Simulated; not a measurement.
# Transmission past a defect: (4,1) C nanotube, vacancy of one C, part 2 of 5

Aim: how much does this defect scatter, and at which energies?

DFT PBE, plane waves, PAW; relaxation of a wire's period (the session's first sound run).

So far. Step 2 (Relaxation of atoms and period): The cell's length comes to 6.501 Å with spin left out.

### 3. Bands of the perfect wire

This step: DFT PBE, plane waves, PAW; channels and complex bands of a perfect wire.

At the relaxed period the Bloch states of the perfect wire are found at each energy: those that move forward count the open channels, and those that decay describe how a disturbance dies away inside the wire itself. An energy step of 0.035 eV is under the 0.039 eV that the program asks for its thermal average at 300 K.

input.yaml reads:

```yaml
crystal:
  lattice:
    - [10.388, 0.0, 0.0]
    - [0.0, 10.378, 0.0]
    - [0.0, 0.0, 6.5008324061]
  atoms:
    - { symbol: C, position: [0.409339536, 0.657144124, 0.99876104] }
    - { symbol: C, position: [0.68127666, 0.49998149, 0.001232435] }
    - { symbol: C, position: [0.326738777, 0.446493998, 0.070193176] }
    - { symbol: C, position: [0.54032908, 0.676905041, 0.072662977] }
    - { symbol: C, position: [0.336642381, 0.578721069, 0.144095224] }
    - { symbol: C, position: [0.513524566, 0.319014889, 0.141623908] }
    - { symbol: C, position: [0.386946278, 0.358100105, 0.215527682] }
    - { symbol: C, position: [0.679248838, 0.472922575, 0.213052982] }
    - { symbol: C, position: [0.566235131, 0.668904862, 0.284476937] }
    - { symbol: C, position: [0.613024505, 0.358102662, 0.286957034] }
    - { symbol: C, position: [0.350196998, 0.602221692, 0.355901481] }
    - { symbol: C, position: [0.663323253, 0.578729182, 0.358381525] }
    - { symbol: C, position: [0.367076192, 0.376555451, 0.427328618] }
    - { symbol: C, position: [0.459634326, 0.676901673, 0.429804982] }
    - { symbol: C, position: [0.318688597, 0.499980671, 0.501232435] }
    - { symbol: C, position: [0.590625721, 0.342818038, 0.49876104] }
    - { symbol: C, position: [0.459636176, 0.323057121, 0.572662977] }
    - { symbol: C, position: [0.67322648, 0.553468164, 0.570193176] }
    - { symbol: C, position: [0.48644069, 0.680947273, 0.641623908] }
    - { symbol: C, position: [0.663322875, 0.421241093, 0.644095224] }
    - { symbol: C, position: [0.320716419, 0.527039587, 0.713052982] }
    - { symbol: C, position: [0.613018979, 0.641862056, 0.715527682] }
    - { symbol: C, position: [0.386940751, 0.6418595, 0.786957034] }
    - { symbol: C, position: [0.433730126, 0.3310573, 0.784476937] }
    - { symbol: C, position: [0.336642004, 0.42123298, 0.858381525] }
    - { symbol: C, position: [0.649768259, 0.39774047, 0.855901481] }
    - { symbol: C, position: [0.540330931, 0.323060489, 0.929804982] }
    - { symbol: C, position: [0.632889065, 0.623406711, 0.927328618] }
kpoints:
  mp_grid: { grid: [1, 1, 13] }
scf:
  occupations: { method: fermi_dirac, width: 0.05 }
hamiltonian:
  xc: pbe
output:
  transmission:
    e_range: [-1.26, 1.26]
    de: 0.035
    kmesh: [1, 1]
    reduced_basis: true
    leads: [[0, 0]]
basis:
  ecutwfc: "350 eV"
```

Command:

```bash
$ dft run input.yaml --threads 8 --pin off --max-ram 16384MiB --backend cpu --events-out ev --progress --plain --runs-dir out
```

Numbers of over 12 decimals in the logs are rounded to 6 here.

Output:

```text
Warning: basis.ecutwfc = 350 eV is below the records' recommended 420 eV, and the density's cutoff is lower with it unless basis.ecutrho_ratio is high enough to keep the records' density cutoff: compare with a run at a higher cutoff
[...]
Crystal: 28 atoms, lattice volume = 700.833 Å³
Basis set: ecut = 350 eV, 10419 PW (Γ)
Bands: 84, of which v1, the nominal top of the filled ones, is band 56 counted from 1 (55 counted from 0)
Symmetry: 2 space group operations
[...]
k-points: 7 of 13 (time reversal used)
[...]
SCF iter   1: F=—  HF=-7009.119549 eV  |F-HF|=—  |Δ(HF+E_count)|=         —  Δρ=6.83e-3  dr2=1.99e-1  ethr=1.77e-3  ⟨swp⟩=12.4  Hψ=3811  notcnv=0  defer=88
[...]
SCF iter   6: F=-7009.106599 eV  HF=-7009.106599 eV  |F-HF|=4.12e-8  |Δ(HF+E_count)|=   3.13e-6  Δρ=3.74e-6  dr2=8.37e-8  ethr=8.93e-11  ⟨swp⟩=23.3  Hψ=4357  notcnv=0
SCF 1 converged in 6 iterations: F = -7009.106599 eV  dr2 = 8.37e-8
[...]
transmission: 12 of 12 steps passed
SCF converged after 6 iterations
Free energy (F): -7009.106599 eV
[...]
Internal energy: -7009.082376 eV  (E = F + TS)
E sigma→0 (E₀):  -7009.094487 eV
Entropy (-TS):   -0.024223 eV (-0.865 meV/atom)
Fermi energy:    -0.784973 eV
[...]
--- Band table (eV; the first three rows and the last of 7) ---
  k-point 0: bands = [... 52 lower, -3.1945, -2.0834, -1.1377, -1.1370, 0.7361, 0.7436, 0.7772, 0.7785, ... 24 higher]
  k-point 1: bands = [... 52 lower, -3.1779, -2.1068, -1.4035, -0.8671, 0.2894, 0.5131, 0.7946, 1.0413, ... 24 higher]
  k-point 2: bands = [... 52 lower, -3.0660, -2.1734, -1.6599, -0.6040, -0.1649, 0.2432, 0.5305, 1.3059, ... 24 higher]
  k-point 6: bands = [... 52 lower, -2.5263, -2.5019, -1.4682, -1.1856, -1.0634, -0.9273, 0.7321, 1.0236, ... 24 higher]
--- Transmission ---
  basis      : 793 plane waves across, 12 finite elements along
  points     : 1, standing for a mesh of 1 x 1
  filling    : by the input's occupations and mesh, since the crystals that have channels conduct as metals do. If one of these is a semiconductor, that mesh has misplaced its level
  energies   : 73 from -1.260000 to 1.260000 eV about the Fermi level, 0.035000 eV apart; the leads are filled to 0.000000 eV, and channels, transmission and decay are at 0.000000 eV
  crystal 0  : C28, at the sites [0, 0], period 6.5008 Å: whole cells are its period
    offset         : up to 0.0000 Å between an atom of the period and one for which it stands
    filled         : 18.1 meV over the level at which it is neutral
    channels       : 4.000000e0 a spin
    conductance    : 2.8748e14 S/m² at 300 K; may be off by some 0.0 % by where its bands' edges are placed, 0.0 % from the distance to neutral
```

Run time: 6.1 min. Hardware: 8 threads of Arm Neoverse V2, shared host; peak memory 9.7 GiB.

Reading the cycles: dr2 is the Hartree energy of the density residual (eV), the measure of convergence; HF is the Harris–Foulkes estimate of the energy, which meets the free energy F at convergence.

This step gave:

```
energy at zero smearing                                  : -7009.0945 eV
channels at the energy nearest the Fermi level, one spin : 4
conductance of the lead as this run defines it           : 4.000 G₀
band gap                                                 : 0 eV
```

Open channels of the lead, one spin against energy, zero at the Fermi level:

```csv
energy (eV),"open channels of the lead, one spin"
-1.2600,2
-1.0150,2
-0.7350,2
-0.4900,4
-0.2450,4
0.0000,4
0.2450,4
0.4900,2
0.7350,2
1.0150,4
1.2600,4
```

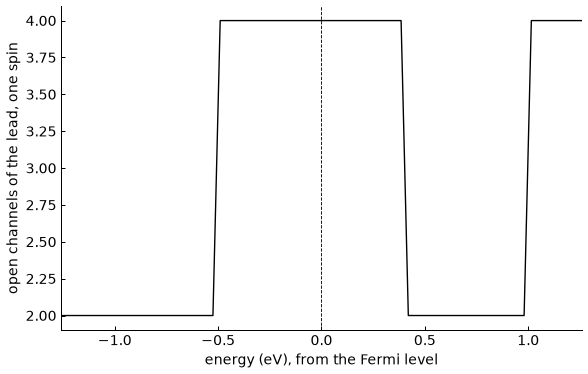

Open channels of the lead, one spin against energy.

The slowest values at each energy, most degenerate partners merged, listed up to 1.5 1/Å. Im kz of the slowest decaying states against energy, zero at the Fermi level:

```csv
energy (eV),decay 1 (Å⁻¹),decay 2 (Å⁻¹),decay 3 (Å⁻¹),decay 4 (Å⁻¹)
-1.190,0.0812,0.159,0.333,0.423
-1.015,0.0872,0.241,0.349,0.430
-0.805,0.0805,0.298,0.365,0.439
-0.595,0.0523,0.336,0.380,0.446
-0.385,0.361,0.392,0.453,0.492
-0.210,0.376,0.401,0.457,0.493
0.000,0.387,0.411,0.463,0.495
0.210,0.392,0.420,0.467,0.496
0.385,0.393,0.426,0.470,0.496
0.595,0.0608,0.390,0.432,0.473
0.805,0.0634,0.383,0.437,0.476
1.015,0.372,0.440,0.478,0.495
1.190,0.360,0.442,0.479,0.494
```

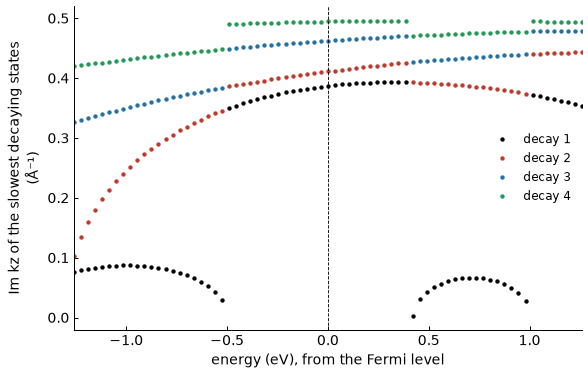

Im kz of the slowest decaying states against energy.

By hand: the program gives 2.8748 × 10^14 S/m² over the cell's cross-section of 107.81 Å² = 1.078 × 10^-18 m², so one cell conducts 3.099 × 10^-4 S. Divided by G0 = 2e²/h = 7.748 × 10^-5 S this is 4.00 G0, a resistance of 3.23 kΩ.

At the computed energy nearest the Fermi level there are 4 channels a spin, and the thermal average gives 4.00 G₀.

(Continued in part 3 of 5.)

[Logs are printed without paths, hosts, clocks, repeated set-up lines and the standing remarks that a program may print on its own settings, such as how far it seeks lower states.]

[Hosts, paths, dates, database ids (printed as entryN), source tags and the programs' standing remarks are cut or masked in the printed files.]
